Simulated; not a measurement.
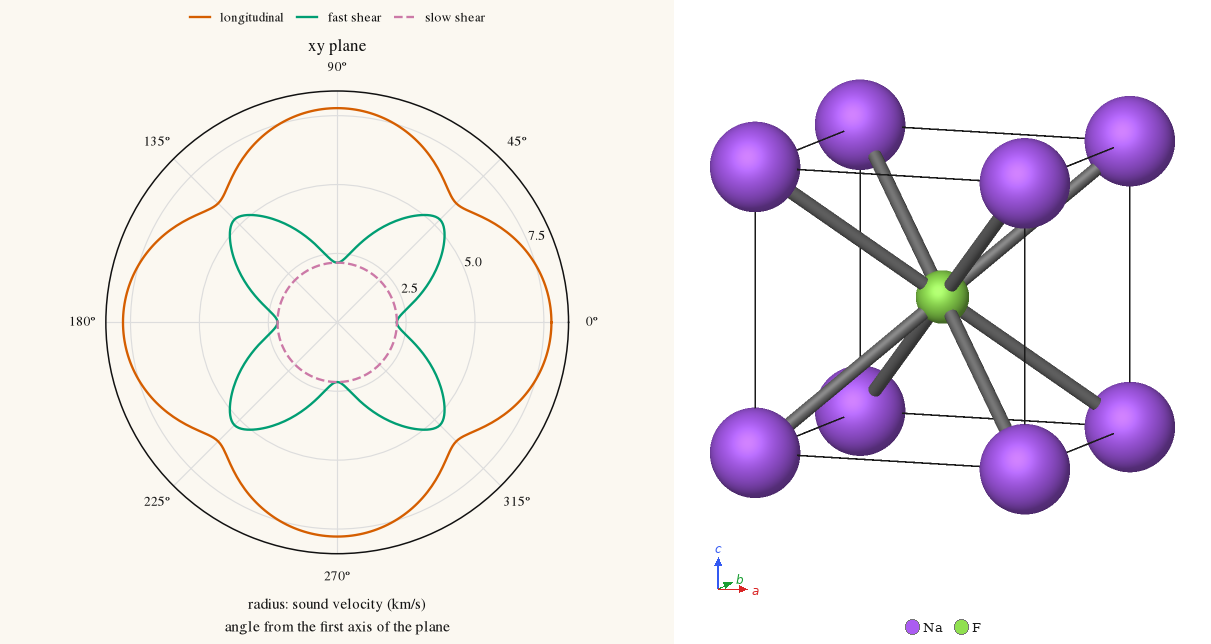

The plot gives the computed sound velocities against the direction of travel in the xy plane, from the elastic constants and the density for NaF, space group Pm-3m (No. 221) (cell built by us, not taken from a database). The cell is drawn beside the plot.

The given structure:
```xyz
2
Lattice="2.7237 0.0000 0.0000 0.0000 2.7237 0.0000 0.0000 0.0000 2.7237" Properties=species:S:1:pos:R:3 pbc="T T T"
Na    0.0000    0.0000    0.0000
F     1.3619    1.3619    1.3619
```

Method: elastic stress-strain coefficients at zero temperature from small strains of the given cell, Voigt order xx yy zz yz xz xy, Cartesian axes of the cell vectors; plane waves with PAW datasets, Γ-centred k mesh. Level: r2SCAN with D3(BJ), no spin polarisation.

- wave cutoff: 500 eV
- k mesh: 8×8×8
- occupations: fixed
- ions: relaxed
- strain amplitude: 0.002

Question: How fast does sound travel along the Cartesian axes?

Answer: Along x the longitudinal wave runs at 7.77 km/s and the transverse ones at 2.17 and 2.17 km/s, the same along y and z; along x + y they run at 6.11, 5.27 and 2.17 km/s (density 3.45 g/cm³).

Keep in mind: dispersion damping borrowed.

Run time: the r2SCAN+D3(BJ) elastic-constant run behind this (2 atoms in its input) took 51 s (wall time) on one thread of Intel Xeon at 2.5 GHz (Skylake/Cascade Lake), with a peak memory of 0.36 GiB. Command: `dft run input.yaml --threads 1 --pin off --max-ram 2560MiB --backend cpu --events-out ev --progress --plain --runs-dir out`. The host was shared, so the time is rough. The program was a development build.
